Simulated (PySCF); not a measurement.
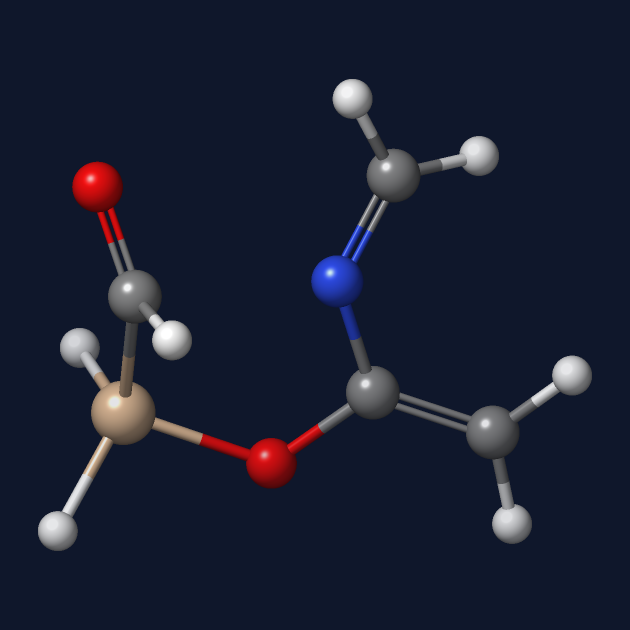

A ball-and-stick model of a molecule. Multiple sticks mark multiple bonds (one Kekulé form). Colours: carbon grey, nitrogen blue, oxygen red, silicon light orange, hydrogen white.

The computed structure is the end point of a GFN2-xTB optimisation. No frequency run is at hand to confirm it as a minimum.

**What is the molecular formula?**

C₄H₇NO₂Si, 15 atoms: 4 carbon, 7 hydrogen, 1 nitrogen, 2 oxygen and 1 silicon.

**Name functional groups in it.**

Among them: alkene, imine, Si–H bond, Si–O bond.

The parts below concern this one geometry. Atoms keep their numbers from picture to picture.

**Symmetry**

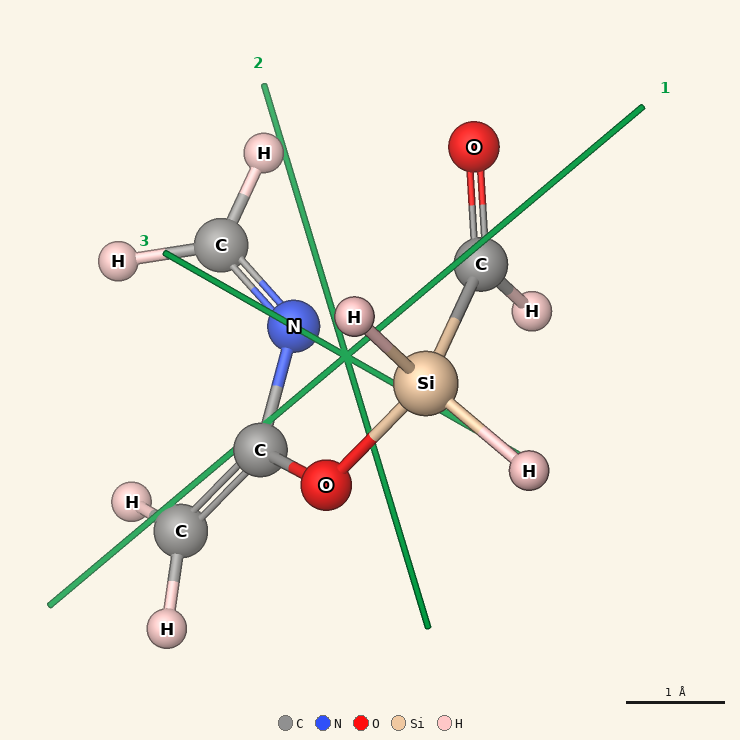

The three principal axes of inertia are drawn and numbered. Depth is shown by fading: the farther an atom, the more it takes the colour of the background. No frequency run is at hand to confirm it as a minimum. Masses are those of the most abundant isotopes; constants are for the rigid equilibrium geometry.

**Which line is the a axis (least moment of inertia), which b and which c?**

a is line 1, b is line 2, c is line 3; the moments are 204, 307, 482 u Å².

**What kind of rotor is it, and what are its rotational constants in MHz?**

An asymmetric top (C1): A = 2478, B = 1644, C = 1048 MHz. Ray's parameter κ is −0.17, midway between the limits.

**Quadrupole coupling**

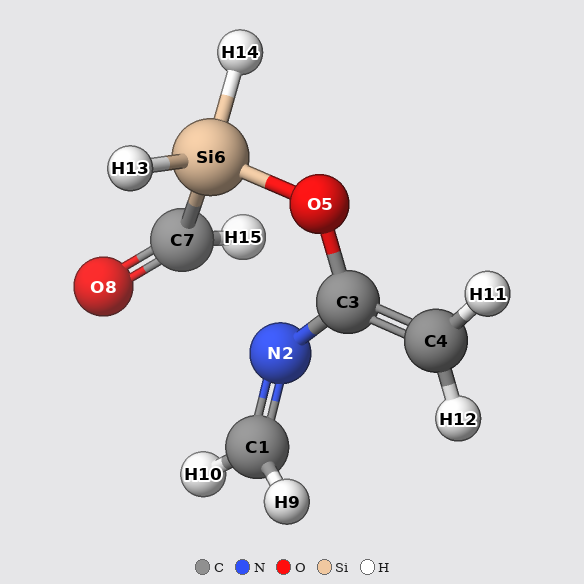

No frequency run is at hand to confirm it as a minimum. Electric field gradients from the ground-state density, B3LYP/pcJ-1 (PySCF 2.14.0), non-relativistic apart from any core potentials.

Give the largest field-gradient component, the quadrupole coupling constant and the asymmetry for 14N at N2 (Q = 20.44 mb), 17O at O5 (Q = −25.6 mb), 17O at O8 (Q = −25.6 mb), 2H at H9 (Q = 2.86 mb), 2H at H10 (Q = 2.86 mb), 2H at H11 (Q = 2.86 mb), 2H at H12 (Q = 2.86 mb).

| atom | V_zz (a.u.) | e²qQ/h (MHz) | η |
| --- | --- | --- | --- |
| N2 | −0.966 | −4.64 | 0.35 |
| O5 | 1.590 | −9.56 | 0.15 |
| O8 | −1.893 | 11.39 | 0.36 |
| H9 | 0.292 | 0.196 | 0.03 |
| H10 | 0.304 | 0.204 | 0.03 |
| H11 | 0.333 | 0.224 | 0.08 |
| H12 | 0.334 | 0.224 | 0.10 |

**Spin–spin coupling**

No frequency run is at hand to confirm it as a minimum. Method: B3LYP/pcJ-1 indirect spin-spin coupling, non-relativistic, gas phase (PySCF 2.14.0). Isotopes: 13C, 1H, 15N, 17O, 29Si.

Give the spin–spin coupling constants of these pairs, with the number of bonds between them: Si6/H13, Si6/H14, Si6/C7, N2/H12.

```csv
pair,bonds apart,J (Hz)
"Si6, H13",1,−243.9
"Si6, H14",1,−236.9
"Si6, C7",1,−80.3
"N2, H12",3,−0.9
```

**Electronic properties**

No frequency run is at hand to confirm it as a minimum. Method: B3LYP/pcJ-1, gas phase (PySCF 2.14.0).

**What is the dipole moment?**

2.50 D.

The geometry is semi-empirical. Around Si such bond lengths and angles can be off by a tenth of an ångström or more and by several degrees, and values that hang on the shape move with them.

Run time: the B3LYP/pcJ-1 indirect spin-spin coupling run behind this (15 atoms in its input) took 5 min of wall time on one thread of Intel Xeon at 2.5 GHz, with a peak memory of 1.2 GiB. The host was shared with other jobs, which can slow a run.
